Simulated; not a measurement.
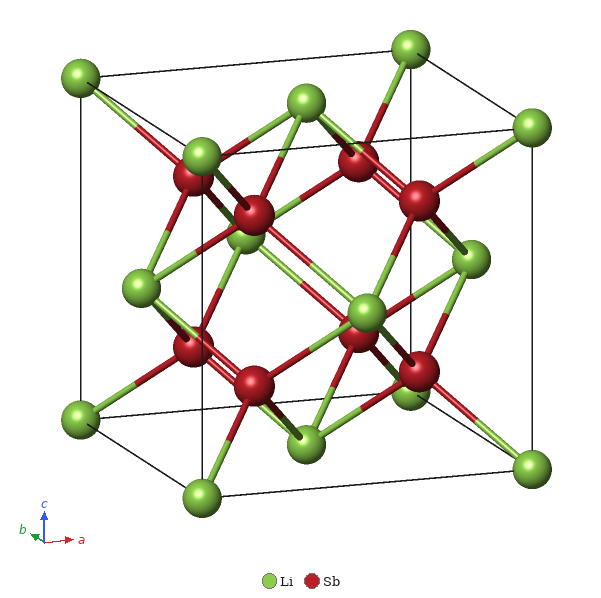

The structure above is drawn in ball-and-stick style and viewed slightly off an axis. One conventional unit cell is framed, with atoms on its boundary repeated. Cell: a = 6.53 Å, b = 6.53 Å, c = 6.53 Å, α = 90.00°, β = 90.00°, γ = 90.00°.

The cell started as a structure type filled with these elements by a generator (whether the compound takes this form wasn't checked). Earlier steps of the study may have refined or changed the cell and positions. An electronic-structure calculation with the program was run on it.

Question: Summary of the structure:

Answer: The structure is one of LiSb2. Space group: Fm-3m (No. 225). Lattice: face-centred cubic. Prototype: fluorite (CaF₂ type). With Z = 4, the cell contains 4 Li, 8 Sb. The neighbours of Li are eight Sb in a cubic arrangement at about 2.8 Å. The neighbours of Sb are four Li in a tetrahedral arrangement at about 2.8 Å. The bonds build a three-dimensional framework.

Run with DFT PBE+D3(BJ), scalar-relativistic, plane waves, PAW and these settings: plane waves up to 420 eV, k-points about 0.14 Å⁻¹ apart, Gaussian smearing of 0.1 eV, no spin polarisation.

Question: Is the electronic structure metallic or gapped?

Answer: A metal: bands cross the Fermi level.

Question: How charged are the atoms, by the Bader scheme?

Answer: Li +0.83 e; Sb -0.42 e.

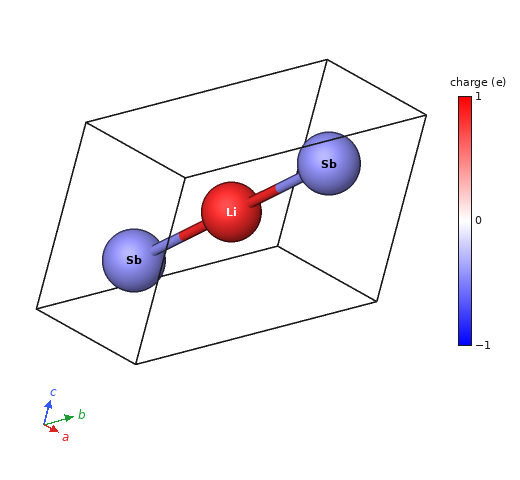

The atoms coloured by those charges. The run's cell of 3 atoms is drawn, so axes and origin can differ from the first picture.

Question: Can this geometry be taken as optimised?

Answer: Yes. All forces vanish to within 0.01 eV/Å. The pressure is 0.0 GPa, close to zero.

Cost: the PBE+D3(BJ) single point behind this (3 atoms in its input) took 17 s on one thread of Intel Xeon 6975P-C (Granite Rapids), with a peak memory of 0.43 GiB. Launch command: `dft run input.yaml --threads 1 --pin off --max-ram 3072MiB --backend cpu --events-out ev --progress --plain --runs-dir out`. The host was shared with other jobs. The program was a development build.
